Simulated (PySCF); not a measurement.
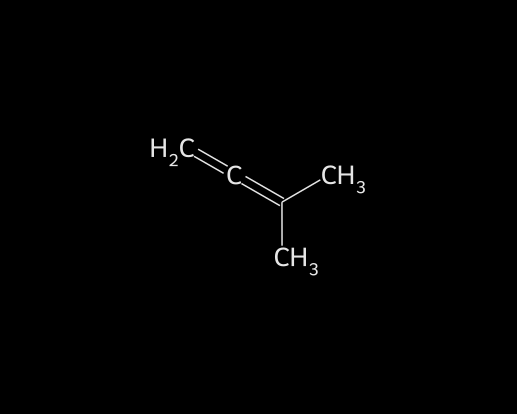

Skeletal drawing of a molecule.

> Write the SMILES.

C=C=C(C)C

> Give the formula, hydrogens included.

C5H8.

> An optimisation with PBE0-D3(BJ)/def2-TZVP gave a structure of which point group?

C2v.

More results for the same structure follow; atom numbers are the same in all pictures, views and colours differ. Computed geometry: PBE0-D3(BJ)/def2-TZVP optimisation. No frequency run is at hand to confirm it as a minimum.

**Shape**

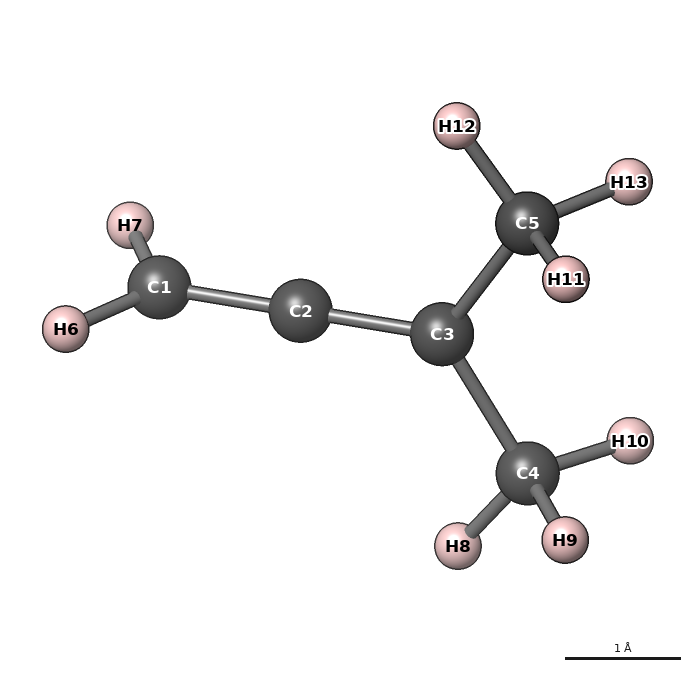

The atoms are numbered. No frequency run is at hand to confirm it as a minimum.

> What is the geometry at C4?

C4 has 4 neighbours (C3 at 1.50, H8 at 1.09, H9 at 1.09, H10 at 1.09 Å); the arrangement is tetrahedral.

> How are the neighbours of atom 1 arranged?

C1 has 3 neighbours (C2 at 1.30, H6 at 1.09, H7 at 1.09 Å); the arrangement is trigonal planar.

> What is the geometry at C2?

C2 has 2 neighbours (C1 at 1.30, C3 at 1.30 Å); the arrangement is linear.

> Describe the coordination of atom 3.

C3 has 3 neighbours (C2 at 1.30, C4 at 1.50, C5 at 1.50 Å); the arrangement is trigonal planar.

**NMR shielding**

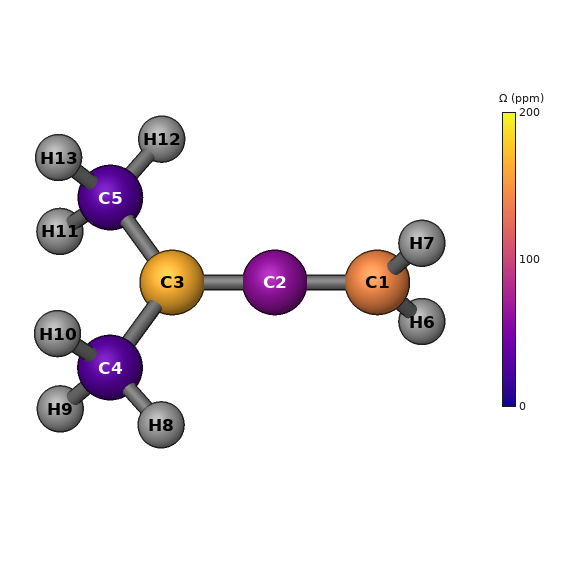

The C atoms are coloured by the span of their shielding tensor. No frequency run is at hand to confirm it as a minimum. Level of theory: GIAO WP04/pcSseg-2 NMR shielding, non-relativistic, IEF-PCM chloroform (PySCF 2.14.0). Principal shieldings σ11 ≤ σ22 ≤ σ33, span Ω = σ33 − σ11, skew κ = 3(σiso − σ22)/Ω.

> Which C atom has the most anisotropic shielding?

C3, with a span of 165 ppm.

Give the shielding tensors of the C atoms.

```tsv
atom	σ11	σ22	σ33	σiso	Ω	κ
C1	15.4	118.6	159.1	97.7	143.6	−0.44
C2	−91.0	−39.5	−28.3	−52.9	62.7	−0.64
C3	−19.1	74.0	146.3	67.1	165.4	−0.13
C4, C5	138.8	142.3	171.3	150.8	32.5	0.78
```

Shieldings and span in ppm.

**Dipole moment**

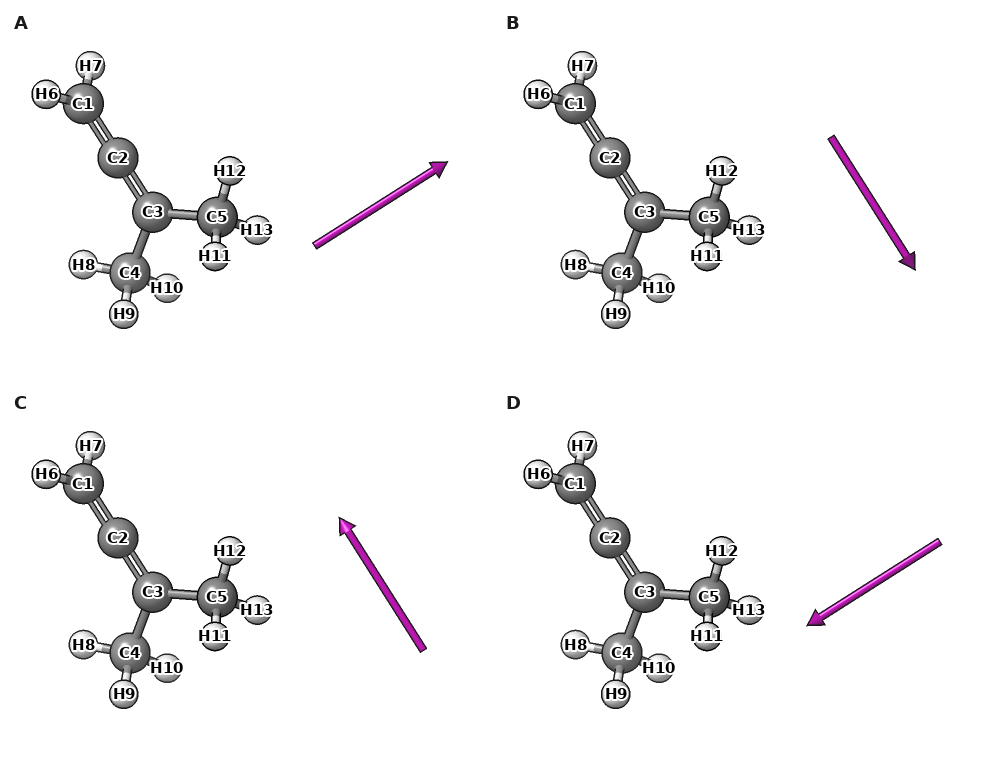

The same molecule four times, each with an arrow. No frequency run is at hand to confirm it as a minimum. Properties computed with CAM-B3LYP/aug-cc-pVTZ, gas phase (PySCF 2.14.0).

> Which arrow points along the dipole moment, from the negative to the positive end?

B. The dipole moment is 0.63 D; it points from the side of H6, H7 to the side of H9, H10, H11, H13 (the outermost atoms at the two ends).

**Excitation**

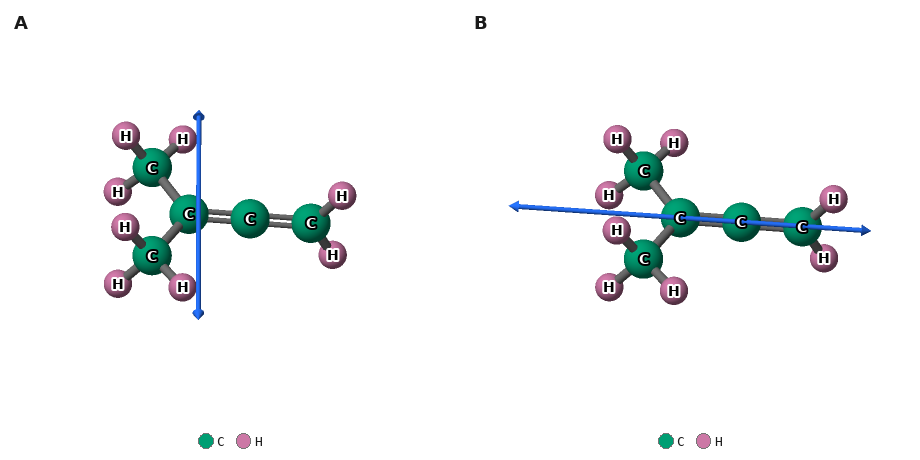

The double arrows show the directions of two transition dipoles from the ground state (lengths mean nothing). No frequency run is at hand to confirm it as a minimum. Method: TDDFT CAM-B3LYP/aug-cc-pVTZ, vertical, gas phase, core orbitals frozen in the response (PySCF 2.14.0).

> One belongs to singlet state 4 and one to singlet state 6. Which is which?

A: state 4, 6.61 eV (187 nm), oscillator strength 0.056, mainly HOMO−1 → LUMO (weight 0.66).
B: state 6, 6.79 eV (183 nm), oscillator strength 0.036, mainly HOMO → LUMO+3 (weight 0.86).

Wall times with 13 atoms in the input: WP04/pcSseg-2 NMR shielding, 35 s; TDDFT CAM-B3LYP/aug-cc-pVTZ, 69 s; PBE0-D3(BJ)/def2-TZVP geometry optimisation, 92 s. They ran on 2 threads of Intel Xeon at 2.7 GHz. Each time covers all that its run computed. The hosts were shared with other jobs.
